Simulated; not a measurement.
**F2H2OSi···H3Si···H3O: density, localisation and related maps**

Input file:

```
crystal:
  periodic: [false, false, false]
  atoms:
    - {symbol: Si, position_ang: [-1.150280, -0.132068, -0.520446]}
    - {symbol: Si, position_ang: [0.281830, -0.469935, 1.607769]}
    - {symbol: F, position_ang: [-1.884530, -1.444285, -1.092218]}
    - {symbol: F, position_ang: [-2.163304, 0.021030, 0.764270]}
    - {symbol: H, position_ang: [-1.440724, 1.183739, -1.130205]}
    - {symbol: H, position_ang: [1.166909, 0.595617, -1.217403]}
    - {symbol: O, position_ang: [0.234924, -0.406727, -1.598023]}
    - {symbol: H, position_ang: [0.735956, 0.804708, 0.288417]}
    - {symbol: O, position_ang: [1.484765, 1.313796, -0.512810]}
    - {symbol: H, position_ang: [-0.253114, 0.190100, 2.820827]}
    - {symbol: H, position_ang: [-0.299162, -1.838352, 1.468817]}
    - {symbol: H, position_ang: [1.754610, -0.679027, 1.752861]}
    - {symbol: H, position_ang: [0.395775, -1.315601, -1.861575]}
    - {symbol: H, position_ang: [1.136344, 2.177105, -0.770281]}
basis:
  gaussian: {orbitals: def2-TZVPP}
hamiltonian: {xc: pbe0, dispersion: d4}
output: {orbitals: {seedname: orbitals}}
```

Command:

```sh
dft run in.yaml --threads 4 --pin off --events-out ev --progress --plain --max-ram 41984MiB --backend cuda --devices 0, --max-vram 37GiB
```

A transition-state structure; geometry: PBE0-D4/def2-TZVP.

Level of theory: RKS PBE0-D4/def2-TZVPP.

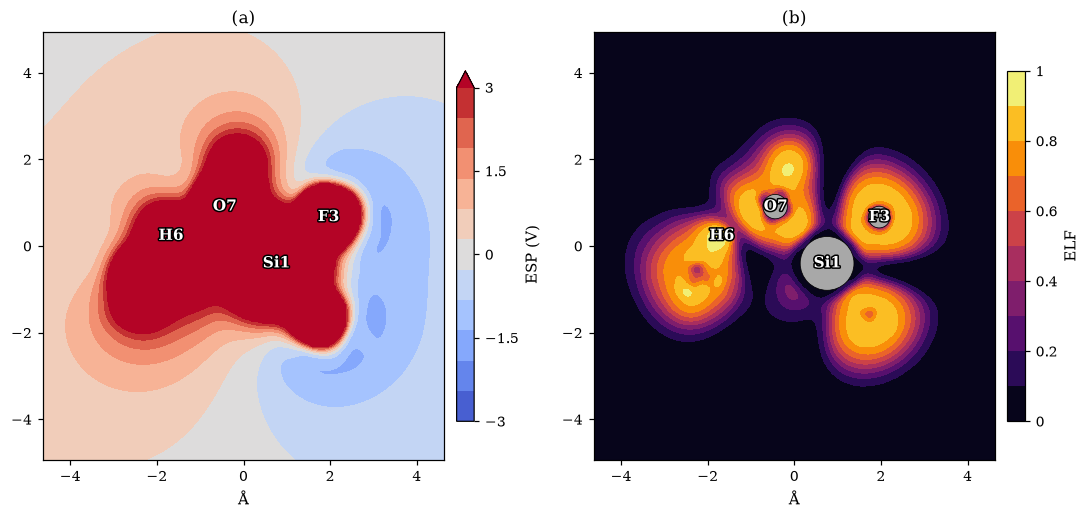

Figure 1. (a) electrostatic potential; (b) electron localisation function on the plane of atoms F3, Si1 and O7. Grey discs cover the atomic cores in the ELF map.

> Read the bonding off the picture.

The plane passes through Si, F, H and O nuclei.
O7···H6 (1.42 Å): the ELF climbs to about 0.85 towards the hydrogen, whose own shell it is.
Si–F (1.61 Å): the ELF peaks at about 0.85 in the valence shell of F, 0.6 Å from its nucleus, and is about 0.50 at the midpoint.
Si–O (1.78 Å): the ELF peaks at about 0.90 between the atoms; a shared but strongly polarised pair.
The ELF also peaks beside F4 and F3, away from the bonds: lone-pair regions.
Outside the dense part of the complex the potential is most negative (−1.5 V) near F4, which lies off the plane.

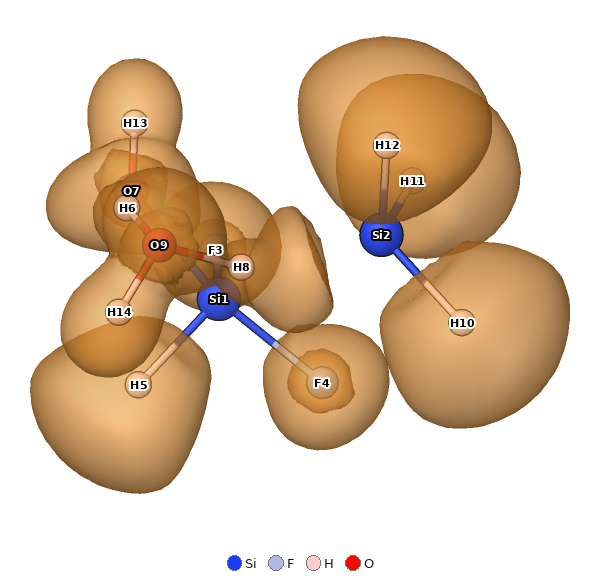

Figure 2. Isosurface of the ELF at 0.75 (orange), seen from one side. Only the valence region is drawn (cores and ρ < 0.01 e/Å³ removed).

> Identify the bonds, lone pairs and shells in this picture.

The ELF exceeds this value in four regions around hydrogen nuclei, two regions wrapped around F (its lone pairs, merged into a ring or cap), one joined region spread over several atoms (H, O), in which their bonds and any lone pairs are merged and one joined region spread over several atoms (H, O, Si), in which their bonds and any lone pairs are merged.

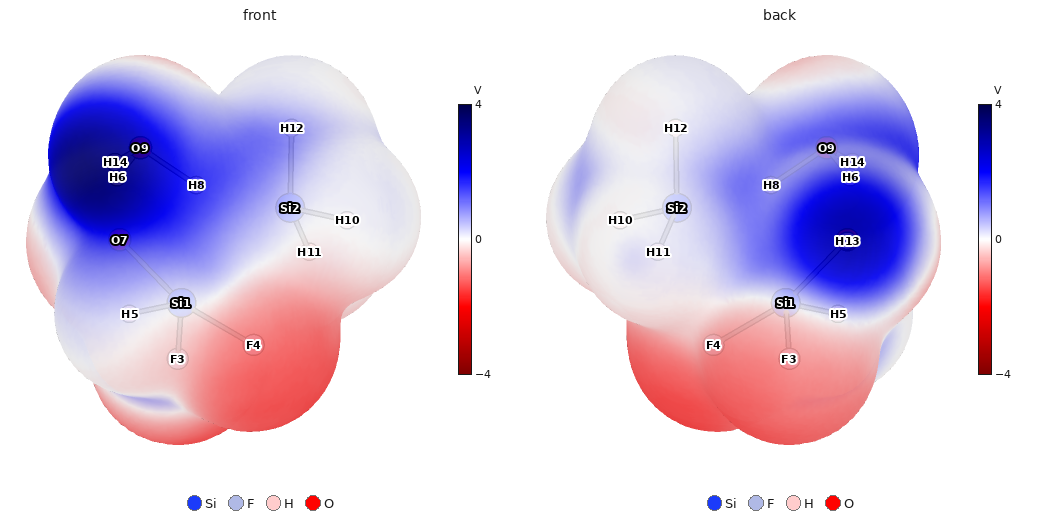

Figure 3. The molecular electrostatic potential painted on the density surface at 0.002 e/bohr³, seen from the front and from behind; red is negative and blue positive.

> Describe the electrostatic potential map.

The most negative region (about −1.4 V) lies over F4, the most positive (about +3.6 V) over H14.

The PBE0-D4/def2-TZVPP run behind this (14 atoms in its input) took 3.7 s of wall time on one NVIDIA H100 GPU, with 4 threads of AMD EPYC 7R13. The host and GPU were shared with other jobs. The program was a development build.
